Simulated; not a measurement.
# Si7C: lattice vibrations and screening, part 3 of 3

The task, for Si7C: find the equilibrium cell, compute its response, relax to small forces and stress and compute the phonons at Γ and, if it has a gap, its response to an electric field.

DFT PBEsol, scalar-relativistic, plane waves, PAW. Earlier steps stand in the parts before. This is a trial structure built by rule; it need not be a known or stable form of this composition.

## (5) Tight relaxation for the response runs, with the smearing for a metal

The response runs start from a cell at rest, found with their own mesh and filling of the bands.

Contents of input.yaml:

```yaml
crystal:
  lattice:
    - [5.159435156, 0.0, 0.0]
    - [0.0, 5.159435156, 0.0]
    - [0.0, 0.0, 5.159435156]
  atoms:
    - { symbol: Si, position: [0.223806519, 0.223806519, 0.223806519] }
    - { symbol: Si, position: [0.0, 0.5, 0.5] }
    - { symbol: Si, position: [0.5, 0.5, 0.0] }
    - { symbol: Si, position: [0.5, 0.0, 0.5] }
    - { symbol: Si, position: [0.776193481, 0.223806519, 0.776193481] }
    - { symbol: Si, position: [0.776193481, 0.776193481, 0.223806519] }
    - { symbol: Si, position: [0.223806519, 0.776193481, 0.776193481] }
    - { symbol: C, position: [0.0, 0.0, 0.0] }
basis:
  ecutwfc: 420
kpoints:
  mp_grid: { grid: [8, 8, 8] }
hamiltonian:
  xc: pbesol
scf:
  occupations: { method: fermi_dirac, width: 0.15 }
output:
  forces: true
  stress: true
  eigenvalues: true
relax:
  adjacent_minimum: "off"
  f_tol: 0.001
  max_steps: 60
  cell: { stress_tol: 0.01 }
```

Command:

```sh
> dft run input.yaml --threads 4 --pin off --max-ram 12288MiB --backend cpu --events-out ev --progress --plain --runs-dir out
```

Output:

```text
Warning: RAYON_NUM_THREADS=4 ignored (pool sized by the plan → 4); use --threads N
band count auto-derived: 25 (N_el = 32.0; filled up to band 16; 24 by the electrons, moments and atoms)
Engine: dft, x86_64-unknown-linux-gnu
Pseudopotentials: kind: paw
Pseudopotential: Si, paw, valence charge 4, recommended cutoff 420 eV (normal), Si.paw
Pseudopotential: C, paw, valence charge 4, recommended cutoff 420 eV (normal), C.paw
Functional definition: PBEsol
  exchange = pbesol_x
  correlation = pbesol_c
Crystal: 8 atoms, lattice volume = 137.343 Å³
Basis set: ecut = 420 eV, 2721 PW (Γ), exchange–correlation on 72×72×72 points (8 copies of the dense FFT grid, shifted against one another)
Bands: 25, of which v1, the nominal top of the filled ones, is band 16 counted from 1 (15 counted from 0)
Symmetry: 24 space group operations
Space group: P-43m (ITA 215), of the structure as read, at distance tolerance 5.2e-5 Å
k-points: 35 of 512 (time reversal used)
Non-local potential: Si, projectors of the file, l = 0: 2, l = 1: 2, l = 2: 2
Non-local potential: C, projectors of the file, l = 0: 2, l = 1: 2, l = 2: 1
PAW form: soft (Blöchl's): semilocal exchange-correlation on the pseudo side does not see the compensation charge
PAW frozen core: Si, regenerated for the run's functional, and the local potential with it (the file was generated under x = pbe(κ = 0.804, μ = 0.2195149727645171), c = pbe(β = 0.06672455060314922))
PAW frozen core: C, regenerated for the run's functional, and the local potential with it (the file was generated under x = pbe(κ = 0.804, μ = 0.2195149727645171), c = pbe(β = 0.06672455060314922))
PAW one-centre angular grid: Si, 110 points (default); XC on 64 Gauss nodes
PAW one-centre angular grid: C, 110 points (default); XC on 64 Gauss nodes
Initial density: superposition of atomic densities (neutral atoms: chi_scale 0, normalization atom), corrected by the library's trained network
Initial wavefunctions: pseudopotential atomic-orbital guess
Functional: x = pbesol(κ = 0.804, μ = 0.12345679012345678), c = pbesol(β = 0.046)
SCF iter   1: F=—  HF=-4595.831342 eV  |F-HF|=—  |Δ(HF+E_count)|=         —  Δρ=7.02e-3  dr2=1.46e-1  ethr=1.77e-3  ⟨swp⟩=7.8  Hψ=5210  notcnv=0
preconditioner: auto → Kerker (q_TF=auto, 2.140 Å⁻¹)  [metal: Δε(μ)=0.067 eV  Ē_g=8.572 eV  σ=0.150 eV  W_gap=0.11  n_scr=26 (ndim 8)  ℏωp=17.9 eV  f_vac=0.000  D(μ)=0.74/eV (n_scr^D=0)]
SCF iter   2: F=—  HF=-4595.803931 eV  |F-HF|=—  |Δ(HF+E_count)|=   2.74e-2  Δρ=1.86e-3  dr2=1.22e-2  ethr=4.57e-4  ⟨swp⟩=1.7  Hψ=1349  notcnv=0
SCF iter   3: F=—  HF=-4595.801413 eV  |F-HF|=—  |Δ(HF+E_count)|=   2.52e-3  Δρ=9.73e-4  dr2=3.00e-3  ethr=3.82e-5  ⟨swp⟩=1.3  Hψ=972  notcnv=0
SCF iter   4: F=—  HF=-4595.800677 eV  |F-HF|=—  |Δ(HF+E_count)|=   7.36e-4  Δρ=2.76e-4  dr2=1.06e-4  ethr=9.36e-6  ⟨swp⟩=2.2  Hψ=1214  notcnv=0
SCF iter   5: F=—  HF=-4595.800680 eV  |F-HF|=—  |Δ(HF+E_count)|=   3.67e-6  Δρ=8.55e-5  dr2=1.29e-5  ethr=3.33e-7  ⟨swp⟩=2.0  Hψ=1428  notcnv=0
SCF iter   6: F=—  HF=-4595.800658 eV  |F-HF|=—  |Δ(HF+E_count)|=   2.24e-5  Δρ=1.11e-5  dr2=2.82e-7  ethr=4.02e-8  ⟨swp⟩=2.1  Hψ=1350  notcnv=0
SCF iter   7: F=-4595.800658 eV  HF=-4595.800658 eV  |F-HF|=1.65e-9  |Δ(HF+E_count)|=   3.75e-8  Δρ=2.08e-6  dr2=1.39e-8  ethr=3.13e-10  ⟨swp⟩=6.5  Hψ=4082  notcnv=0
SCF 1 converged in 7 iterations: F = -4595.800658 eV  dr2 = 1.39e-8
relax step   1: F+E_penalty+E_count = -4595.80065802 eV  Δ(F+E_penalty+E_count) = +0.000e0 eV  max|allowed force component| = 2.008e-2 eV/Å  Δτ_max = 0.0000 Å  P = -0.029 GPa  Ω = 137.343 Å³  (7 SCF iters, dr2 threshold 1.00e-7 eV, accepted)
Crystal: 8 atoms, lattice volume = 137.326 Å³
Initial density: handed on by an earlier stage of this run
Initial wavefunctions: those handed on with the density
iter 1 solved again at ethr=1.17e-7 eV; its pass at ethr=3.10e-3 eV (dr2=3.73e-5 eV) is discarded
SCF iter   1: F=—  HF=-4595.800803 eV  |F-HF|=—  |Δ(HF+E_count)|=         —  Δρ=1.45e-4  dr2=3.56e-5  ethr=1.17e-7  ⟨swp⟩=2.0  Hψ=4289  notcnv=0
preconditioner: auto → Kerker (q_TF=auto, 2.140 Å⁻¹)  [metal: Δε(μ)=0.114 eV  Ē_g=8.597 eV  σ=0.150 eV  W_gap=0.19  n_scr=26 (ndim 8)  ℏωp=17.9 eV  f_vac=0.000  D(μ)=0.80/eV (n_scr^D=0)]
SCF iter   2: F=—  HF=-4595.800783 eV  |F-HF|=—  |Δ(HF+E_count)|=   2.04e-5  Δρ=4.89e-5  dr2=2.99e-6  ethr=1.11e-7  ⟨swp⟩=2.4  Hψ=1369  notcnv=0
SCF iter   3: F=—  HF=-4595.800780 eV  |F-HF|=—  |Δ(HF+E_count)|=   2.69e-6  Δρ=1.76e-5  dr2=3.48e-7  ethr=9.35e-9  ⟨swp⟩=2.3  Hψ=1405  notcnv=0
SCF iter   4: F=-4595.800780 eV  HF=-4595.800780 eV  |F-HF|=2.97e-9  |Δ(HF+E_count)|=   3.00e-8  Δρ=2.55e-6  dr2=1.42e-8  ethr=7.87e-11  ⟨swp⟩=3.3  Hψ=3234  notcnv=0
SCF 2 converged in 4 iterations: F = -4595.800780 eV  dr2 = 1.42e-8
relax step   2: F+E_penalty+E_count = -4595.80078032 eV  Δ(F+E_penalty+E_count) = -1.223e-4 eV  max|allowed force component| = 8.153e-3 eV/Å  Δτ_max = 0.0011 Å  P = -0.025 GPa  Ω = 137.326 Å³  energy of the carried Pulay correction = +7.013e-6 eV  (4 SCF iters, dr2 threshold 2.52e-8 eV, accepted)
Crystal: 8 atoms, lattice volume = 137.285 Å³
iter 1 solved again at ethr=7.23e-8 eV; its pass at ethr=3.10e-3 eV (dr2=2.31e-5 eV) is discarded
SCF iter   1: F=—  HF=-4595.800839 eV  |F-HF|=—  |Δ(HF+E_count)|=         —  Δρ=1.15e-4  dr2=2.21e-5  ethr=7.23e-8  ⟨swp⟩=2.0  Hψ=4286  notcnv=0
preconditioner: auto → Kerker (q_TF=auto, 2.140 Å⁻¹)  [metal: Δε(μ)=0.117 eV  Ē_g=8.598 eV  σ=0.150 eV  W_gap=0.19  n_scr=26 (ndim 8)  ℏωp=17.9 eV  f_vac=0.000  D(μ)=0.80/eV (n_scr^D=0)]
SCF iter   2: F=—  HF=-4595.800821 eV  |F-HF|=—  |Δ(HF+E_count)|=   1.82e-5  Δρ=3.71e-5  dr2=1.77e-6  ethr=6.90e-8  ⟨swp⟩=2.2  Hψ=1326  notcnv=0
SCF iter   3: F=—  HF=-4595.800823 eV  |F-HF|=—  |Δ(HF+E_count)|=   1.90e-6  Δρ=1.41e-5  dr2=2.70e-7  ethr=5.53e-9  ⟨swp⟩=2.4  Hψ=1388  notcnv=0
SCF iter   4: F=—  HF=-4595.800823 eV  |F-HF|=—  |Δ(HF+E_count)|=   3.16e-8  Δρ=2.16e-6  dr2=9.08e-9  ethr=8.42e-10  ⟨swp⟩=2.0  Hψ=1386  notcnv=0
SCF iter   5: F=-4595.800823 eV  HF=-4595.800823 eV  |F-HF|=2.24e-10  |Δ(HF+E_count)|=  2.19e-10  Δρ=4.96e-7  dr2=6.23e-10  ethr=1.30e-11  ⟨swp⟩=4.0  Hψ=2731  notcnv=0
SCF 3 converged in 5 iterations: F = -4595.800823 eV  dr2 = 6.23e-10
relax step   3: F+E_penalty+E_count = -4595.80082302 eV  Δ(F+E_penalty+E_count) = -4.270e-5 eV  max|allowed force component| = 2.208e-5 eV/Å  Δτ_max = 0.0008 Å  P = +0.000 GPa  Ω = 137.285 Å³  energy of the carried Pulay correction = +2.372e-5 eV  (5 SCF iters, dr2 threshold 4.15e-9 eV, accepted)
Initial wavefunctions: pseudopotential atomic-orbital guess (no wavefunctions were taken with the density)
iter 1 solved again at ethr=1.53e-7 eV; its pass at ethr=3.10e-3 eV (dr2=4.88e-5 eV) is discarded
SCF iter   1: F=—  HF=-4595.800798 eV  |F-HF|=—  |Δ(HF+E_count)|=         —  Δρ=1.69e-6  dr2=1.71e-9  ethr=1.53e-7  ⟨swp⟩=3.0  Hψ=7459  notcnv=0
eigensolver tolerance schedule: the retry pair's looser diagonalisation over-reported the residual by 28558.41 of it (diagonalisation noise at an unbounded share of the residual, at the tolerance the schedule requests for it); recorded, not acted on — ethr = c·dr2/N_el stays at c = 1.0e-1
preconditioner: auto → Kerker (q_TF=auto, 2.140 Å⁻¹)  [metal: Δε(μ)=0.116 eV  Ē_g=8.598 eV  σ=0.150 eV  W_gap=0.19  n_scr=26 (ndim 8)  ℏωp=17.9 eV  f_vac=0.000  D(μ)=0.80/eV (n_scr^D=0)]
SCF iter   2: F=—  HF=-4595.800789 eV  |F-HF|=—  |Δ(HF+E_count)|=   9.11e-6  Δρ=7.53e-7  dr2=4.86e-10  ethr=5.34e-12  ⟨swp⟩=3.0  Hψ=2073  notcnv=0
SCF iter   3: F=—  HF=-4595.800789 eV  |F-HF|=—  |Δ(HF+E_count)|=  1.14e-10  Δρ=4.67e-7  dr2=2.16e-10  ethr=1.52e-12  ⟨swp⟩=1.0  Hψ=875  notcnv=0
SCF iter   4: F=—  HF=-4595.800789 eV  |F-HF|=—  |Δ(HF+E_count)|=  6.64e-11  Δρ=6.94e-8  dr2=1.33e-11  ethr=1.00e-12  ⟨swp⟩=2.0  Hψ=1230  notcnv=0
SCF iter   5: F=-4595.800789 eV  HF=-4595.800789 eV  |F-HF|=9.09e-13  |Δ(HF+E_count)|=  1.82e-12  Δρ=4.04e-8  dr2=1.10e-12  ethr=1.00e-12  ⟨swp⟩=6.2  Hψ=3972  notcnv=0
SCF 4 converged in 5 iterations: F = -4595.800789 eV  dr2 = 1.10e-12
relax step   4: F+E_penalty+E_count = -4595.80078856 eV  Δ(F+E_penalty+E_count) = +3.446e-5 eV  max|allowed force component| = 1.821e-5 eV/Å  Δτ_max = 0.0000 Å  P = -0.000 GPa  Ω = 137.285 Å³  stress off target by 5.80e-5 GPa  SCF on the basis re-selected at this cell (its energy is not comparable with the rows above)  (5 SCF iters)
basis re-selected at this cell: Δ(F+E_penalty+E_count) = +3.446e-5 eV, ΔP = -0.000 GPa vs the last step (what re-selecting the basis moved, of the pressure what is left beyond the Pulay correction that the steps carried, after the strain that the cell walked since its last selection, with what the two solves' SCF thresholds leave and, on support functions, any second-order correction that the steps lacked; it is no measure of the basis error at this ecutwfc). This SCF's stress stands 5.80e-5 GPa from its target on what of the cell is left free (relax.cell.stress_tol is 1.00e-2 GPa) and its largest allowed force component is 1.82e-5 eV/Å (relax.f_tol is 1.00e-3 eV/Å): within both
SCF converged after 5 iterations
Free energy (F): -4595.800789 eV
Harris-Foulkes:  -4595.800789 eV  (|F-HF|=9.09e-13)
Internal energy: -4595.732250 eV  (E = F + TS)
E sigma→0 (E₀):  -4595.766519 eV
Entropy (-TS):   -0.068539 eV (-8.567 meV/atom)
Fermi energy:    7.310844 eV
--- Per-component energies (eV) ---
  E_band       = 51.725783
  E_kinetic    = 373.174959
  E_local      = -295.896765  (includes V_loc(G=0)·N_el)
  E_nonlocal   = 208.596812
  E_hartree    = 89.124278
  E_xc         = -431.711007
  E_vxc        = -388.839545  (∫ρ·V_xc dr)
  E_paw        = -3587.638203  (= ΣΔE_a)
  E_vpaw       = -23.558278  (= ΣTr[D̂ρ^β])
  E_aug_tail   = 0.000048  (compensation charges beyond the density's cutoff)
  E_ewald      = -951.624396
  E_core_change = 0.242025  (= ΣΔE_core)
  E_smearing   = -0.068539  (= −TS)
  E_closure    = 0.000000  (closes the sum)
  Σ components = -4595.800789   (vs F -4595.800789, Δ=0.00e0)
--- Forces (eV/Å), atoms counted from 1 ---
  atom   1  Si     0.00001821     0.00001821     0.00001821
  atom   2  Si    -0.00000000     0.00000000    -0.00000000
  atom   3  Si    -0.00000000     0.00000000    -0.00000000
  atom   4  Si    -0.00000000     0.00000000    -0.00000000
  atom   5  Si    -0.00001821     0.00001821    -0.00001821
  atom   6  Si    -0.00001821    -0.00001821     0.00001821
  atom   7  Si     0.00001821    -0.00001821    -0.00001821
  atom   8  C     -0.00000000     0.00000000    -0.00000000
  max |Σ_I F_I| component: 9.02e-17 eV/Å
--- Stress (GPa, compression-positive) ---
       -0.000058       0.000000       0.000000
        0.000000      -0.000058      -0.000000
        0.000000      -0.000000      -0.000058
  P = ⅓ Tr σ = -0.0001 GPa (-0.001 kbar)
--- Band table (eV; the first three rows and the last of 35) ---
  k-point 0: bands = ["-6.4180", "-3.0396", "-0.9822", "-0.9822", "-0.9822", "-0.6091", "-0.6091", "3.3106", "3.3106", "3.3106", "4.3077", "4.3077", "4.3077", "7.2462", "7.3635", "7.3635", "7.3635", "7.4460", "7.4460", "7.9406", "7.9406", "7.9406", "10.1550", "10.1550", "10.1550"]
  k-point 1: bands = ["-6.3665", "-3.1560", "-1.5246", "-0.9493", "-0.9493", "-0.5691", "0.1638", "3.1643", "3.2089", "3.2089", "4.0037", "4.2610", "4.2610", "6.8776", "7.0930", "7.0930", "7.4035", "7.6984", "7.9287", "8.1605", "8.3212", "8.3212", "9.9534", "10.4946", "10.4946"]
  k-point 2: bands = ["-6.2255", "-3.5014", "-1.8790", "-0.8642", "-0.8642", "-0.4642", "1.1811", "2.8847", "2.9174", "2.9174", "3.4332", "4.2829", "4.2829", "6.0115", "6.5648", "6.5648", "7.5581", "8.2206", "8.8416", "9.0447", "9.2308", "9.2308", "9.5389", "11.2668", "11.2668"]
  k-point 34: bands = ["-5.5133", "-2.6208", "-2.6208", "-2.6208", "-0.6155", "-0.6155", "-0.6155", "0.1194", "4.5155", "4.5155", "4.5155", "6.2647", "6.2647", "6.2647", "6.8918", "6.8938", "6.8938", "9.6640", "9.6640", "9.6640", "10.4783", "10.4783", "10.9022", "10.9022", "10.9022"]
--- Relaxed structure (3 steps of the walk, 3 accepted, 1 SCFs on fresh bases) ---
  F+E_penalty+E_count = -4595.80078856 eV   max|allowed force component| = 1.821e-5 eV/Å   (the final SCF, on the basis selected at the relaxed cell)
  cell:  # Å, volume = 137.2853 Å³
    - [5.158712623839072, 8.666684749742561e-34, 1.925929944387236e-34]
    - [1.8938311119807817e-33, 5.158712623839072, -3.0814879110195774e-33]
    - [-3.209883240645393e-34, -1.5407439555097887e-33, 5.158712623839072]
  atoms:
    - { symbol: Si, position: [0.22358750857091428, 0.22358750857091428, 0.22358750857091428] }
    - { symbol: Si, position: [-6.407054442314623e-34, 0.5, 0.5] }
    - { symbol: Si, position: [0.5, 0.5, 6.566865725751118e-21] }
    - { symbol: Si, position: [0.5, 3.940119435450682e-21, 0.5] }
    - { symbol: Si, position: [0.7764124914290855, 0.22358750857091428, 0.7764124914290855] }
    - { symbol: Si, position: [0.7764124914290855, 0.7764124914290855, 0.22358750857091428] }
    - { symbol: Si, position: [0.22358750857091428, 0.7764124914290855, 0.7764124914290855] }
    - { symbol: C, position: [-3.916556265830013e-34, 3.940119435450827e-21, 6.566865725751152e-21] }
```

Wall time 12 s (4 threads of Intel Xeon Platinum 8259CL at 2.50GHz (Skylake/Cascade Lake), shared host); peak memory 0.52 GiB.

The steps of the relaxation:

| step | E - E(step 1) (eV/cell) | largest force component (eV/Å) | pressure (GPa) | volume (Å³) |
| --- | --- | --- | --- | --- |
| 1 | 0.0000 | 0.0201 | -0.03 | 137.34 |
| 2 | -0.0001 | 0.0082 | -0.03 | 137.33 |
| 3 | -0.0002 | 0.0000 | 0.00 | 137.29 |
| 4 | -0.0001 | 0.0000 | 0.00 | 137.29 |

Step 1 is the start. Step 4 repeats the geometry before it on a plane-wave basis chosen anew for that cell, so its energy need not be comparable with the rows above.

|  | before | after | change |
| --- | --- | --- | --- |
| a (Å) | 5.159 | 5.159 | 0.0 % |
| b (Å) | 5.159 | 5.159 | 0.0 % |
| c (Å) | 5.159 | 5.159 | 0.0 % |
| volume (Å³/atom) | 17.17 | 17.16 | 0.0 % |
| shortest distance (Å) | 2.000 | 1.998 | -0.1 % |
| space group (0.01 Å) | P-43m | P-43m | same |

The run keeps the 24 symmetry operations of the start, so it could not have lowered the symmetry.

## (6) Linear response at Γ

Contents of input.yaml:

```yaml
crystal:
  lattice:
    - [5.1587126238, 0.0, 0.0]
    - [0.0, 5.1587126238, 0.0]
    - [0.0, 0.0, 5.1587126238]
  atoms:
    - { symbol: Si, position: [0.2235875086, 0.2235875086, 0.2235875086] }
    - { symbol: Si, position: [0.0, 0.5, 0.5] }
    - { symbol: Si, position: [0.5, 0.5, 0.0] }
    - { symbol: Si, position: [0.5, 0.0, 0.5] }
    - { symbol: Si, position: [0.7764124914, 0.2235875086, 0.7764124914] }
    - { symbol: Si, position: [0.7764124914, 0.7764124914, 0.2235875086] }
    - { symbol: Si, position: [0.2235875086, 0.7764124914, 0.7764124914] }
    - { symbol: C, position: [0.0, 0.0, 0.0] }
basis:
  ecutwfc: 420
kpoints:
  mp_grid: { grid: [8, 8, 8] }
hamiltonian:
  xc: pbesol
scf:
  occupations: { method: fermi_dirac, width: 0.15 }
output:
  eigenvalues: true
phonons:
  method: dfpt
  eigenvectors: true
```

Command:

```sh
> dft run input.yaml --threads 4 --pin off --max-ram 12288MiB --backend cpu --events-out ev --progress --plain --runs-dir out
```

Output (excerpt; [...] marks lines left out):

```text
Warning: RAYON_NUM_THREADS=4 ignored (pool sized by the plan → 4); use --threads N
band count auto-derived: 25 (N_el = 32.0; filled up to band 16; 24 by the electrons, moments and atoms)
[...]
Pseudopotentials: kind: paw
Pseudopotential: Si, paw, valence charge 4, recommended cutoff 420 eV (normal), Si.paw
Pseudopotential: C, paw, valence charge 4, recommended cutoff 420 eV (normal), C.paw
Functional definition: PBEsol
[...]
Crystal: 8 atoms, lattice volume = 137.285 Å³
[...]
  ASR residual: 7.720e-5 → 0.000e0 eV/Å²; symmetrization residual: 5.891e-7 eV/Å²
  ASR residual per site (eV/Å²): 4.12e-6 4.36e-6 4.36e-6 4.36e-6 4.12e-6 4.12e-6 4.12e-6 7.72e-5
  Γ frequencies (cm⁻¹): 0.00 0.00 0.00 152.80 152.80 152.80 160.16 160.16 160.16 420.34 433.26 433.26 440.48 440.48 440.48 480.05 480.05 480.05 482.93 482.93 482.93 589.85 589.85 589.85
  non-analytic LO–TO correction: not included (Born effective charges unavailable; polar crystals: no LO–TO splitting at Γ)
```

It took 1.7 min on 4 threads of Intel Xeon Platinum 8259CL at 2.50GHz (Skylake/Cascade Lake), shared host; peak memory 3.2 GiB.

The optical modes at Γ, the three translations left out (i: imaginary):

```tsv
cm⁻¹	meV	modes
153	18.9	3
160	19.9	3
420	52.1	1
433	53.7	2
440	54.6	3
480	59.5	3
483	59.9	3
590	73.1	3
```

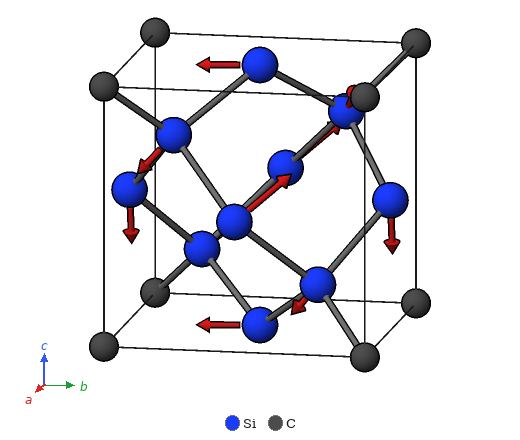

Displacements in the lowest optical mode (153 cm⁻¹), as red arrows in proportion to each atom's move. It is one member of a degenerate level, so its direction within the level is arbitrary.

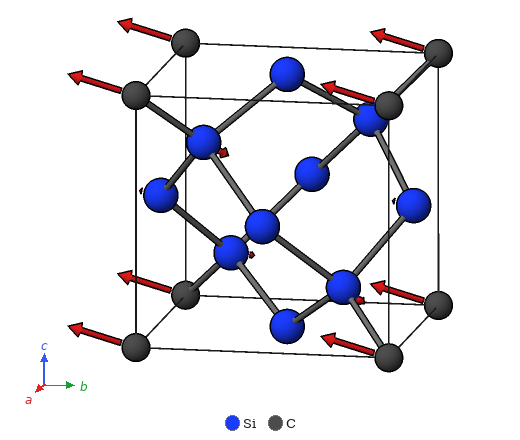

Displacements in the highest mode (590 cm⁻¹), as red arrows in proportion to each atom's move. It is one member of a degenerate level, so its direction within the level is arbitrary.

## (7) Results

The summary covers parts 1 to 3. Changes of volume or cell count from the first structure of part 1.

| quantity | value |
| --- | --- |
| relaxed cell | a = 5.159 Å, b = 5.159 Å, c = 5.159 Å, α = 90.00°, β = 90.00°, γ = 90.00° |
| space group (0.01 Å) | P-43m (No. 215) |
| volume | 17.16 Å³/atom |
| formation energy (elements from runs with the same settings, not shown) | +0.17 eV/atom |
| optical modes at Γ | 153 to 590 cm⁻¹ |

What this shows: Relaxation lowered the volume by 5.2 %. No zone-centre mode is imaginary. That tests stability at Γ alone. In a metal such response values depend on mesh and smearing, which were not converged here.
